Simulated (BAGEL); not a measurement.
# C2H5OP (SMILES [H]/P=C/OC) at RI-MP2/cc-pVDZ (density fitting with qzvpp-jkfit)

Aim: the energy change on altering one bond length of C2H5OP at RI-MP2/cc-pVDZ (density fitting with qzvpp-jkfit), from 2 runs. 

The calculation is run with BAGEL 1.2.2.

1 further run of the same task is left out (set aside as unsound or not needed).

**1. The structure to begin with**

The species is C2H5OP (9 atoms), meant as a singlet with charge 0. As SMILES, `[H]/P=C/OC`. The shape is that of a GFN2-xTB optimisation. This is one conformer, not always the lowest.

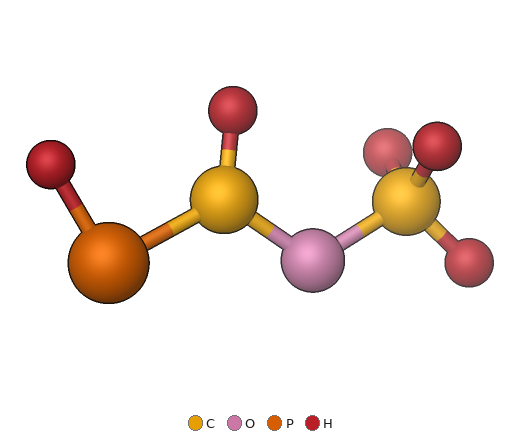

The structure, seen from a chosen angle (carbon amber, oxygen pink, phosphorus orange, hydrogen red).

**2. The energy at RI-MP2/cc-pVDZ (density fitting with qzvpp-jkfit)**

The input, input.json:

```json
{ "bagel": [

{
  "title": "molecule",
  "basis": "cc-pvdz.json",
  "df_basis": "qzvpp-jkfit",
  "angstrom": true,
  "geometry": [
    { "atom": "C", "xyz": [    0.830700,    0.776920,   -0.928910 ] },
    { "atom": "O", "xyz": [    0.800650,   -0.131100,    0.146010 ] },
    { "atom": "C", "xyz": [   -0.419950,   -0.494780,    0.589610 ] },
    { "atom": "P", "xyz": [   -0.555230,   -1.575810,    1.870750 ] },
    { "atom": "H", "xyz": [    1.880970,    0.957830,   -1.150900 ] },
    { "atom": "H", "xyz": [    0.346440,    1.722360,   -0.661440 ] },
    { "atom": "H", "xyz": [    0.337590,    0.359000,   -1.813250 ] },
    { "atom": "H", "xyz": [   -1.269950,   -0.053680,    0.076870 ] },
    { "atom": "H", "xyz": [   -1.951230,   -1.560750,    1.871260 ] }
  ]
},
{
  "title": "hf"
},
{
  "title": "mp2",
  "ncore": 8
}

]}
```

The basis set cc-pVDZ is read from a file made from the Basis Set Exchange's data (not shown).

Started as:

```bash
$ BAGEL_NUM_THREADS=1 BAGEL input.json > input.out
```

The log of the run:

```text
* using 1 threads per process

  ===============================================================
  ===============================================================

  *** Geometry ***

  { "atom" : "C", "xyz" : [      1.569795,      1.468166,     -1.755385 ] },
  { "atom" : "O", "xyz" : [      1.513009,     -0.247743,      0.275919 ] },
  { "atom" : "C", "xyz" : [     -0.793590,     -0.934999,      1.114201 ] },
  { "atom" : "P", "xyz" : [     -1.049233,     -2.977849,      3.535205 ] },
  { "atom" : "H", "xyz" : [      3.554518,      1.810036,     -2.174886 ] },
  { "atom" : "H", "xyz" : [      0.654677,      3.254789,     -1.249940 ] },
  { "atom" : "H", "xyz" : [      0.637953,      0.678412,     -3.426546 ] },
  { "atom" : "H", "xyz" : [     -2.399858,     -0.101440,      0.145263 ] },
  { "atom" : "H", "xyz" : [     -3.687290,     -2.949390,      3.536169 ] },

  Number of auxiliary basis functions:      445

  Since a DF basis is specified, we compute 2- and 3-index integrals:
    o Being stored without compression. Storage requirement is 0.026 GB

  Number of basis functions:       85
  Number of electrons      :       40

    * METHOD: MOLECULE                             0.18

  *** RHF ***

  === Nuclear Repulsion ===
   153.8546965945

      * DIIS with orbital gradients will be used.

  === RHF iteration (cc-pvdz.json) ===
      0       -494.05197614          0.01301055           0.06
      1       -494.14921268          0.00885031           0.05
      2       -494.19454899          0.00167792           0.05
      3       -494.19721047          0.00040843           0.05
      4       -494.19734001          0.00013247           0.05
      5       -494.19736687          0.00005159           0.05
      6       -494.19737313          0.00001959           0.05
      7       -494.19737387          0.00000967           0.05
      8       -494.19737402          0.00000401           0.05
      9       -494.19737405          0.00000099           0.05
     10       -494.19737405          0.00000042           0.05
     11       -494.19737405          0.00000014           0.05
     12       -494.19737405          0.00000006           0.05
     13       -494.19737405          0.00000002           0.06
     14       -494.19737405          0.00000001           0.05
     15       -494.19737405          0.00000000           0.05
    * SCF iteration converged.

    * Permanent dipole moment:
           (    0.362148,    -0.833173,     0.981912) a.u.

    * METHOD: HF                                   1.00

  *** RHF ***

  === Nuclear Repulsion ===
   153.8546965945

      * DIIS with orbital gradients will be used.

  === RHF iteration (cc-pvdz.json) ===
      0       -494.19737405          0.00000000           0.05
    * SCF iteration converged.

    * Permanent dipole moment:
           (    0.362148,    -0.833173,     0.981912) a.u.

  === DF-MP2 calculation ===

    * freezing 8 orbitals
    * 3-index integral transformation done
    * assembly done

      MP2 correlation energy:   -0.5805983413      0.04

      MP2 total energy:       -494.7779723900

    * METHOD: MP2                                  0.16

  ===============================================================
```

Run time: 1.5 s. Hardware: 1 thread of Arm Neoverse V2, shared host; peak memory 0.11 GiB.

**3. The distorted shape, same level**

The input, mp2.json:

```json
{ "bagel" : [

{
  "title" : "molecule",
  "basis" : "cc-pvdz.json",
  "df_basis" : "qzvpp-jkfit",
  "angstrom" : "true",
  "geometry" : [
    { "atom" : "C", "xyz" : [    1.807176,    1.067863,   -1.283789 ] },
    { "atom" : "O", "xyz" : [    1.777126,    0.159843,   -0.208869 ] },
    { "atom" : "C", "xyz" : [   -0.419950,   -0.494780,    0.589610 ] },
    { "atom" : "P", "xyz" : [   -0.555230,   -1.575810,    1.870750 ] },
    { "atom" : "H", "xyz" : [    2.857446,    1.248773,   -1.505779 ] },
    { "atom" : "H", "xyz" : [    1.322916,    2.013303,   -1.016319 ] },
    { "atom" : "H", "xyz" : [    1.314066,    0.649943,   -2.168129 ] },
    { "atom" : "H", "xyz" : [   -1.269950,   -0.053680,    0.076870 ] },
    { "atom" : "H", "xyz" : [   -1.951230,   -1.560750,    1.871260 ] }
  ]
},
{
  "title" : "hf"
},
{
  "title" : "mp2",
  "ncore" : 8
}

]}
```

The basis set cc-pVDZ is read from a file made from the Basis Set Exchange's data (not shown).

Started as:

```bash
$ BAGEL_NUM_THREADS=1 BAGEL mp2.json > mp2.out
```

The log of the run:

```text
* using 1 threads per process

  ===============================================================
  ===============================================================

  *** Geometry ***

  { "atom" : "C", "xyz" : [      3.415068,      2.017969,     -2.426010 ] },
  { "atom" : "O", "xyz" : [      3.358281,      0.302059,     -0.394705 ] },
  { "atom" : "C", "xyz" : [     -0.793590,     -0.934999,      1.114201 ] },
  { "atom" : "P", "xyz" : [     -1.049233,     -2.977849,      3.535205 ] },
  { "atom" : "H", "xyz" : [      5.399790,      2.359839,     -2.845510 ] },
  { "atom" : "H", "xyz" : [      2.499949,      3.804591,     -1.920565 ] },
  { "atom" : "H", "xyz" : [      2.483225,      1.228214,     -4.097170 ] },
  { "atom" : "H", "xyz" : [     -2.399858,     -0.101440,      0.145263 ] },
  { "atom" : "H", "xyz" : [     -3.687290,     -2.949390,      3.536169 ] },

  Number of auxiliary basis functions:      445

  Since a DF basis is specified, we compute 2- and 3-index integrals:
    o Being stored without compression. Storage requirement is 0.026 GB

  Number of basis functions:       85
  Number of electrons      :       40

    * METHOD: MOLECULE                             0.17

  *** RHF ***

  === Nuclear Repulsion ===
   131.3041626053

      * DIIS with orbital gradients will be used.

  === RHF iteration (cc-pvdz.json) ===
      0       -493.61818653          0.01860245           0.05
      1       -491.50804971          0.05943311           0.05
      2       -493.94419089          0.00606491           0.05
      3       -493.97517784          0.00338193           0.05
      4       -493.98697357          0.00107316           0.05
      5       -493.99012374          0.00065106           0.05
      6       -493.99070707          0.00024634           0.05
      7       -493.99082769          0.00007604           0.05
      8       -493.99084048          0.00003132           0.05
      9       -493.99084280          0.00001683           0.05
     10       -493.99084345          0.00000859           0.05
     11       -493.99084356          0.00000343           0.05
     12       -493.99084358          0.00000105           0.05
     13       -493.99084359          0.00000067           0.05
     14       -493.99084359          0.00000026           0.05
     15       -493.99084359          0.00000009           0.05
     16       -493.99084359          0.00000003           0.05
     17       -493.99084359          0.00000002           0.05
     18       -493.99084359          0.00000001           0.05
     19       -493.99084359          0.00000001           0.05
    * SCF iteration converged.

    * Permanent dipole moment:
           (    1.305493,    -0.079393,     0.079231) a.u.

    * METHOD: HF                                   1.21

  *** RHF ***

  === Nuclear Repulsion ===
   131.3041626053

      * DIIS with orbital gradients will be used.

  === RHF iteration (cc-pvdz.json) ===
      0       -493.99084359          0.00000000           0.05
    * SCF iteration converged.

    * Permanent dipole moment:
           (    1.305493,    -0.079392,     0.079231) a.u.

  === DF-MP2 calculation ===

    * freezing 8 orbitals
    * 3-index integral transformation done
    * assembly done

      MP2 correlation energy:   -0.6308539539      0.04

      MP2 total energy:       -494.6216975410

    * METHOD: MP2                                  0.16

  ===============================================================
```

It took 1.7 s on 1 thread of Arm Neoverse V2, shared host; peak memory 0.11 GiB.

**4. What came out**

Level: RI-MP2/cc-pVDZ (density fitting with qzvpp-jkfit), 8 core orbitals frozen.

```
                                                         quantity          value
                                        first shape: total energy  -494.77797 Eh
         first shape: correlation energy (8 core orbitals frozen)     -580.6 mEh
                                    distorted shape: total energy  -494.62170 Eh
     distorted shape: correlation energy (8 core orbitals frozen)     -630.9 mEh
energy change with the O2–C3 bond stretched from 1.349 to 2.428 Å       4.252 eV
```

In words: One bond (distorted shape) is far stretched, which a spin-restricted single reference describes badly; perturbation theory on it can break down and give far too much correlation. With the O2–C3 bond stretched from 1.349 to 2.428 Å the energy rises by 4.25 eV (410 kJ/mol). The first shape isn't relaxed at this level, so the change isn't measured from a minimum. A restricted reference can't describe the breaking bond well at this length.
